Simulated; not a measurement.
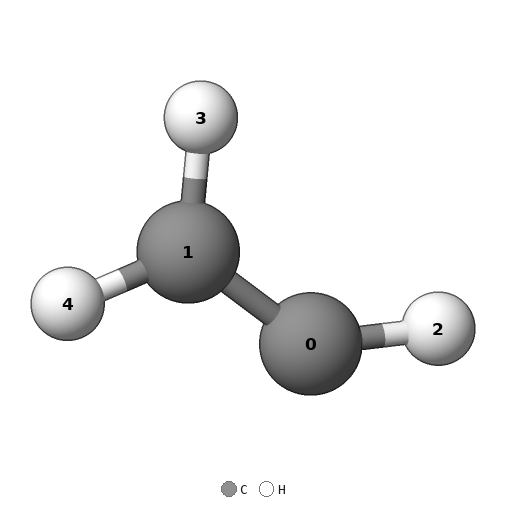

Starting geometry of the run. Atoms are numbered from 0, in the order of the input.

The calculation was set up as follows.

```yaml
crystal:
  periodic: [false, false, false]
  atoms:
    - {symbol: C, position_ang: [0.491757, -0.421812, 0.568793]}
    - {symbol: C, position_ang: [-0.136144, 0.392506, -0.228876]}
    - {symbol: H, position_ang: [0.477086, -1.470418, 0.826784]}
    - {symbol: H, position_ang: [-0.936436, 0.047684, -0.887909]}
    - {symbol: H, position_ang: [0.103738, 1.452050, -0.278803]}
basis:
  gaussian: {orbitals: "6-31G*"}
magnetization: {spin_polarized: true, initial_magnetization: 1}
hamiltonian: {xc: {name: revPBE}, dispersion: d3bj}
md: {timestep: 0.5 fs, n_steps: 50, ensemble: nve, temperature: 500, initial_velocities: maxwell_boltzmann, seed: 417}
```

It was started with:

```sh
dft run in.yaml --threads 2 --pin off --events-out ev --progress --plain --max-ram 32768MiB --backend cpu
```

Result (its end):

```
mean field -2119.00596844 eV, -77.8720330262 hartree, gradient 2.4e-5 eV, S^2 0.759087; 1 other end points of the search recorded, 0 dependent functions left out
the calculation of the forces begins
reference -2119.00598934 eV, -77.8720337942 hartree; 8, 7 occupied and 28, 29 virtual orbitals, 462 factors
md step    50: t =    25.00 fs  T =   138.5 K  F+E_penalty+E_count = -2119.14238111 eV  E_kin = 0.053701 eV  conserved = -2119.08867995 eV  (28 SCF iters)
Total energy: -2119.14240201 eV, -77.8770468677 hartree
Atom 0 at     0.486720    -0.423519     0.552777 Å, force     1.418702    -2.478521     2.375295 eV/Å
Atom 1 at    -0.130460     0.400560    -0.220144 Å, force    -0.639517     0.069526    -0.701533 eV/Å
Atom 2 at     0.470509    -1.505555     0.919039 Å, force    -0.065215     1.465238    -0.757052 eV/Å
Atom 3 at    -0.892046     0.015851    -0.862085 Å, force    -1.117891    -0.292066    -0.910785 eV/Å
Atom 4 at     0.058214     1.443397    -0.310089 Å, force     0.403921     1.235823    -0.005925 eV/Å
Dipole moment:    -0.099799    -0.056832    -0.064050 e Å
```

Self-consistency was reached.

The calculation behind this (5 atoms in its input) took 19 s (wall time) on 2 threads of AMD EPYC 7R13. The host was shared, and the program was a development build.
